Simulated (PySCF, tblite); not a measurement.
# C4H3BrFO radical: geometry, infrared bands and EPR parameters

What infrared bands and EPR parameters should C4H3BrFO radical (`[CH2]C(=O)/C=C(/F)Br`) show?

Computed with tblite 0.8.0 and PySCF 2.14.0, with density-fitted response routines of our own, on a single molecule in the gas phase. Atoms are numbered from 0 throughout.

## 1. The starting structure

10 atoms, charge 0, multiplicity 2; geometry from: force field or distance geometry start.

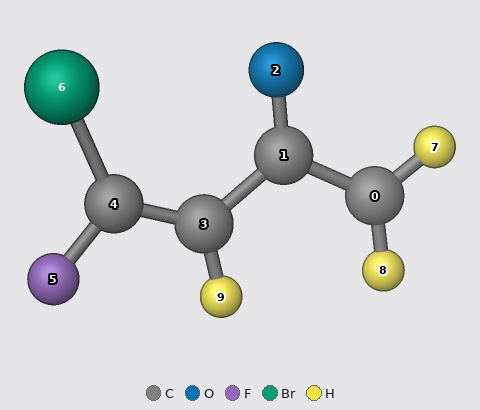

The starting geometry (carbon grey, oxygen blue, fluorine purple, bromine teal, hydrogen yellow), atoms numbered.

## 2. Optimising the geometry with GFN2-xTB

The job: settings as JSON, then the geometry in Å.

```
{"job": {"kind": "relax", "xc": "GFN2-xTB", "basis": "xTB"}, "charge": 0, "multiplicity": 2}
C     -1.873600    -0.469000    -0.019000
C     -0.649600     0.179500     0.433100
O     -0.658900     0.895700     1.428000
C      0.555400    -0.125900    -0.370000
C      1.793100     0.323100    -0.139200
F      2.738200    -0.095800    -1.021900
Br     2.371100     1.470300     1.199000
H     -2.777100    -0.259200     0.550400
H     -1.898900    -1.116300    -0.880200
H      0.409400    -0.797800    -1.202800
```

Run with:

```bash
> OMP_NUM_THREADS=1 python probes_run.py task.json out
```

This one command runs all jobs of the session in turn.

Output:

```text
step      E/eV     max force
  0    -621.81243    1.192
  1    -621.85634    0.516
  2    -621.87354    0.423
  3    -621.88261    0.268
  4    -621.88850    0.242
  5    -621.89342    0.183
  6    -621.89621    0.201
  7    -621.89864    0.221
  8    -621.90164    0.192
  9    -621.90470    0.152
 10    -621.90675    0.163
 11    -621.90804    0.164
 12    -621.90926    0.129
 13    -621.91063    0.107
 14    -621.91162    0.096
 15    -621.91217    0.064
 16    -621.91253    0.056
 17    -621.91285    0.056
 18    -621.91317    0.059
 19    -621.91346    0.048
 20    -621.91376    0.043
 21    -621.91403    0.056
 22    -621.91422    0.054
 23    -621.91435    0.040
 24    -621.91447    0.031
 25    -621.91456    0.031
 26    -621.91463    0.027
 27    -621.91466    0.015
 28    -621.91467    0.008
```

Relaxation path:

```
step  energy from step 0 (eV)  largest force (eV/Å)
   0                   0.0000                1.1916
   1                  -0.0439                0.5158
   2                  -0.0611                0.4227
   3                  -0.0702                0.2679
   4                  -0.0761                0.2419
   5                  -0.0810                0.1831
   6                  -0.0838                0.2006
   7                  -0.0862                0.2211
   8                  -0.0892                0.1924
   9                  -0.0923                0.1518
  10                  -0.0943                0.1628
  11                  -0.0956                0.1639
  12                  -0.0968                0.1291
  13                  -0.0982                0.1075
  14                  -0.0992                0.0958
  15                  -0.0997                0.0637
  16                  -0.1001                0.0561
  17                  -0.1004                0.0556
  18                  -0.1007                0.0591
  19                  -0.1010                0.0483
  20                  -0.1013                0.0428
  21                  -0.1016                0.0559
  22                  -0.1018                0.0536
  23                  -0.1019                0.0403
  24                  -0.1020                0.0311
  25                  -0.1021                0.0306
  26                  -0.1022                0.0271
  27                  -0.1022                0.0150
  28                  -0.1022                0.0077
```

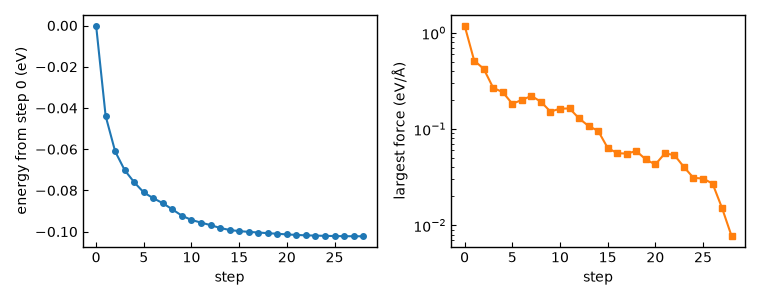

Energy and force, step by step.

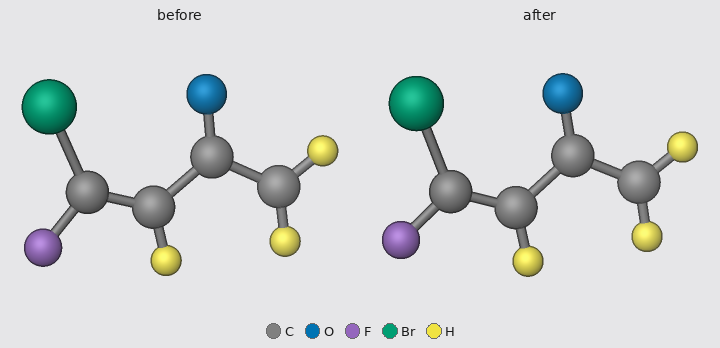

The geometry before (left) and after (right).

Distances of close pairs at the start and the end, largest changes first:

```
  bond  before (Å)  after (Å)  change (Å)
 C0–C1       1.457      1.417      -0.040
 C4–F5       1.359      1.331      -0.028
C4–Br6       1.855      1.868      +0.013
 C0–H7       1.088      1.076      -0.013
 C1–O2       1.226      1.234      +0.008
 C3–C4       1.337      1.333      -0.004
 C0–H8       1.078      1.075      -0.003
 C1–C3       1.480      1.479      -0.001
```

The final coordinates are the input of the step that follows.

## 3. Vibrational analysis with GFN2-xTB

The job: settings as JSON, then the geometry in Å.

```
{"job": {"kind": "ir", "xc": "GFN2-xTB", "basis": "xTB"}, "charge": 0, "multiplicity": 2}
C     -1.859421    -0.441958     0.007994
C     -0.642258     0.157358     0.417132
O     -0.558488     0.904900     1.394824
C      0.535319    -0.175517    -0.412858
C      1.756137     0.300134    -0.169941
F      2.791185    -0.023317    -0.942427
Br     2.257416     1.450803     1.213548
H     -2.753683    -0.240047     0.570821
H     -1.917841    -1.091740    -0.845910
H      0.400517    -0.835963    -1.255711
```

Output:

```text
mode    cm-1     km/mol
  1      46.8      5.63
  2     127.4      1.70
  3     156.7      2.62
  4     281.1      6.95
  5     308.6     13.71
  6     340.7      4.31
  7     393.3      2.91
  8     426.5     24.87
  9     491.3      0.01
 10     568.3     15.72
 11     635.9     15.31
 12     725.9     23.86
 13     810.4     45.12
 14     910.4      5.98
 15    1014.0      2.74
 16    1080.0    161.50
 17    1171.1     21.47
 18    1273.8     12.80
 19    1380.6      2.57
 20    1530.2    125.05
 21    1625.6    246.97
 22    3094.4      0.57
 23    3111.9      5.40
 24    3166.5      3.78
```

The strongest bands and the atoms that carry them (share of the mass-weighted mode):

```
cm⁻¹  km/mol                               atoms
 426    24.9           C4 42 %, H7 34 %, C1 16 %
 568    15.7  C4 28 %, F5 15 %, C3 14 %, C1 11 %
 726    23.9  C1 33 %, H7 21 %, C0 20 %, H9 12 %
 810    45.1                    H9 67 %, C3 21 %
1080   161.5           C4 47 %, F5 31 %, C3 11 %
1171    21.5           H9 48 %, C1 21 %, C4 12 %
1530   125.0                    C1 59 %, O2 35 %
1626   247.0                    C4 48 %, C3 45 %
```

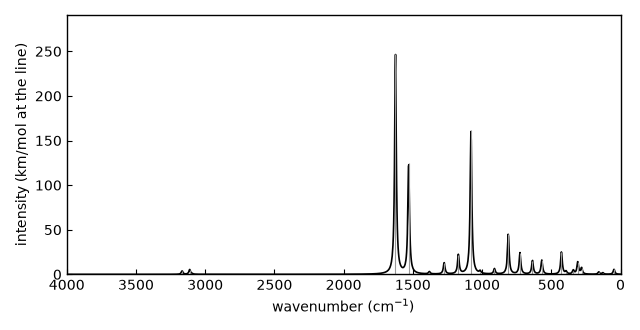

The infrared spectrum from these modes, unscaled. Lines are broadened to a width of 14 cm⁻¹ (Lorentzian).

## 4. g tensor and hyperfine couplings: B3LYP/def2-TZVP-core+pcH-1

The job, as its differences from that of step 3:

```diff
@@ -1,2 +1,2 @@
-{"job": {"kind": "ir", "xc": "GFN2-xTB", "basis": "xTB"}, "charge": 0, "multiplicity": 2}
+{"job": {"kind": "epr", "basis": "pcH-1"}, "charge": 0, "multiplicity": 2}
 C     -1.859421    -0.441958     0.007994
```

Level: UKS B3LYP, def2-TZVP-core on Br, pcH-1 on C F H O, non-relativistic, mean-field spin-orbit, GIAO.

Output:

```text
UKS, coarse grid
  cycle   1  E = -2903.16078911  |g| = 1.73e+00
  cycle   2  E = -2899.24053354  |g| = 2.46e+00
  cycle   3  E = -2902.26425276  |g| = 1.54e+00
  cycle   4  E = -2903.29513402  |g| = 5.14e-01
  cycle   5  E = -2903.33162053  |g| = 3.95e-01
  cycle   6  E = -2903.42172031  |g| = 8.28e-02
  cycle   7  E = -2903.42337797  |g| = 7.64e-02
  cycle   8  E = -2903.42595693  |g| = 2.25e-02
  cycle   9  E = -2903.42623203  |g| = 1.64e-02
  cycle  10  E = -2903.42639990  |g| = 7.28e-03
  cycle  11  E = -2903.42645771  |g| = 2.36e-03
  cycle  12  E = -2903.42646134  |g| = 1.30e-03
  cycle  13  E = -2903.42646446  |g| = 6.17e-04
UKS, final grid
  cycle   1  E = -2903.42649687  |g| = 7.99e-04
  cycle   2  E = -2903.42649657  |g| = 1.45e-03
  cycle   3  E = -2903.42649726  |g| = 2.04e-04
  cycle   4  E = -2903.42649730  |g| = 1.98e-04
  cycle   5  E = -2903.42649736  |g| = 4.74e-05
  cycle   6  E = -2903.42649736  |g| = 3.17e-05
  cycle   7  E = -2903.42649736  |g| = 1.45e-05
E = -2903.42649736 Eh   <S^2> = 0.7641 (exact 0.7500)
g shifts (ppm)      1          2          3
  rmc          -186       -186       -186
  gc             -5         43         37
  oz_so        -100       3528       4641
  total        -292       3385       4493
hyperfine (MHz)  atom isotope    a_iso     a_fc   dipolar eigenvalues
    0   13C      67.81      67.98    -66.74    -66.04    132.79
    1   13C     -41.39     -41.44    -15.25      4.46     10.79
    2   17O     -18.65     -18.84    -89.64     44.46     45.18
    3   13C      -1.11      -1.09     -1.36      0.41      0.95
    4   13C      -1.03      -1.16     -0.85      0.25      0.61
    5   19F       0.69      -0.07     -3.41     -1.83      5.24
    6  79Br       0.70       0.11    -12.86    -11.03     23.89
    7    1H     -52.79     -52.78    -30.20     -2.17     32.37
    8    1H     -53.06     -53.07    -32.20     -1.53     33.72
    9    1H      -0.82      -0.82     -2.89     -2.38      5.27
```

Wall time 1.8 min (1 thread of Arm Neoverse V2, shared host); peak memory 1.1 GiB.

Principal g values 2.00203, 2.00570, 2.00681; g(iso) = 2.00485, against 2.00232 for a free electron.

Mean a(iso) over the nuclei that a row names, and the largest dipolar term of the row (other rows stand at the frozen geometry):

```
nuclei  isotope  a(iso) (MHz)  a(iso) (G, at g = 2.0023)  largest dipolar term (MHz)
    C0      13C          67.8                       24.2                       132.8
H7, H8       1H         -52.9                      -18.9                        33.7
    C1      13C         -41.4                      -14.8                       -15.2
    O2      17O         -18.7                       -6.7                       -89.6
    C3      13C          -1.1                       -0.4                        -1.4
    C4      13C          -1.0                       -0.4                        -0.9
    H9       1H          -0.8                       -0.3                         5.3
   Br6     79Br           0.7                        0.2                        23.9
    F5      19F           0.7                        0.2                         5.2
```

Mulliken spin populations:

```
atom  value (e)
  C0       0.89
  C1      -0.13
  O2       0.29
  C3       0.00
  C4       0.01
  F5       0.00
 Br6       0.01
  H7      -0.04
  H8      -0.04
  H9       0.00
```

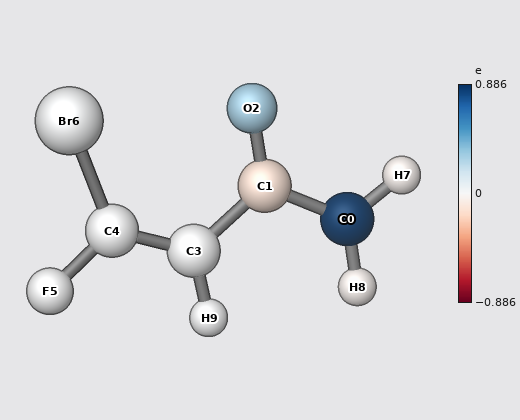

Mulliken spin populations, as colours on the atoms.

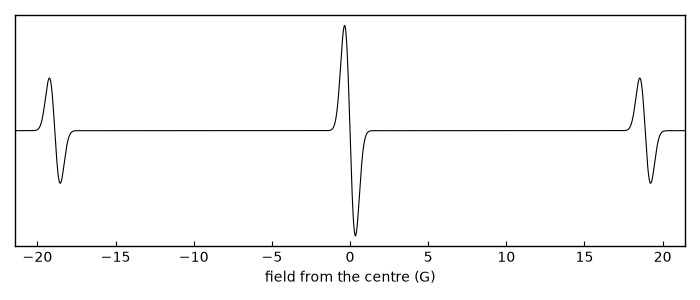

First-order isotropic spectrum (first derivative, main isotopes with spin only, couplings over 0.8 MHz, Gaussian width 0.3 G; couplings of the frozen geometry, rotation of groups not averaged beyond the rows shown).

Orbitals, density, ELF and potential are computed afterwards from the orbital file.

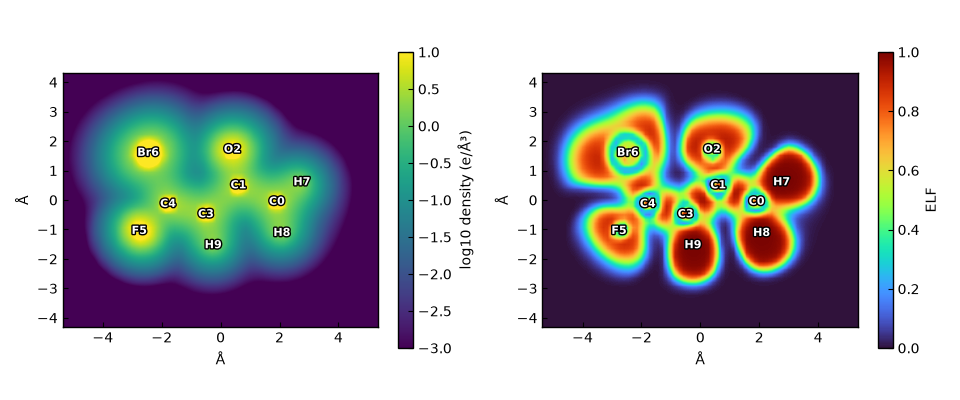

Density (left) and ELF (right) in a plane through or near 10 of the atoms.

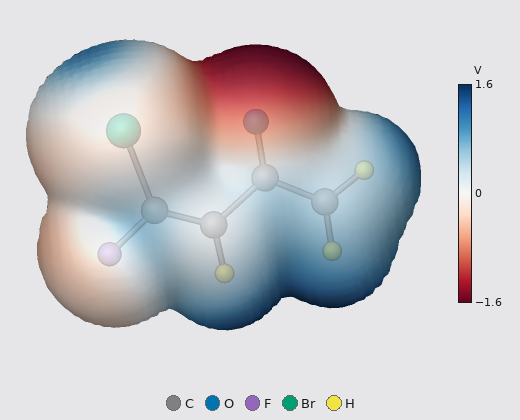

Electrostatic potential on the surface of density 0.002 e/bohr³; red is low, blue high. It runs from -1.60 V near O2 to 1.60 V near H8.

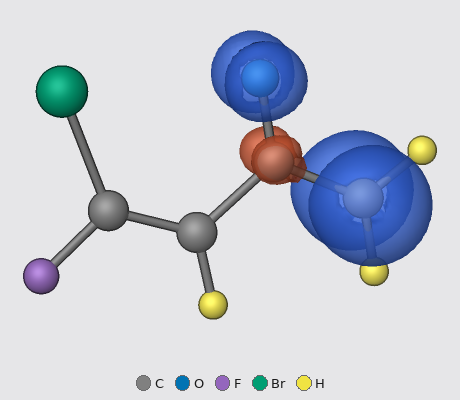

Spin density at ±0.04 e/Å³ (alpha excess blue, beta excess red).

## 5. Outcome

| quantity | value |
| --- | --- |
| strongest single infrared mode (GFN2-xTB) | 1626 cm⁻¹, 247 km/mol |
| zero-point energy (GFN2-xTB) | 35.3 kcal/mol |
| g(iso) (B3LYP) | 2.00485 |
| ⟨S²⟩ | 0.764 (exact 0.75) |
| largest a(iso) (averaged by class) | 13C on C0, 67.8 MHz |
| potential on the surface of density 0.002 e/bohr³, 1st and 99th percentile | -1.60 V and 1.60 V |

**Reading.** Relaxing lowered the energy by 0.102 eV in 28 steps; the close pair that moved most is C0–C1, from 1.457 to 1.417 Å. No mode is imaginary among the 24: a minimum at this level. The strongest single mode, at 1626 cm⁻¹, moves mainly C4 and C3. Unscaled tight-binding wavenumbers are off by several per cent, some by more. Its intensities can rank the bands wrongly. The largest share of the spin, 0.89 e, sits on C0. The isotropic g lies 2.5 ppt above the free-electron value. The hyperfine terms hold no scalar relativity, which the heavier nuclei need.
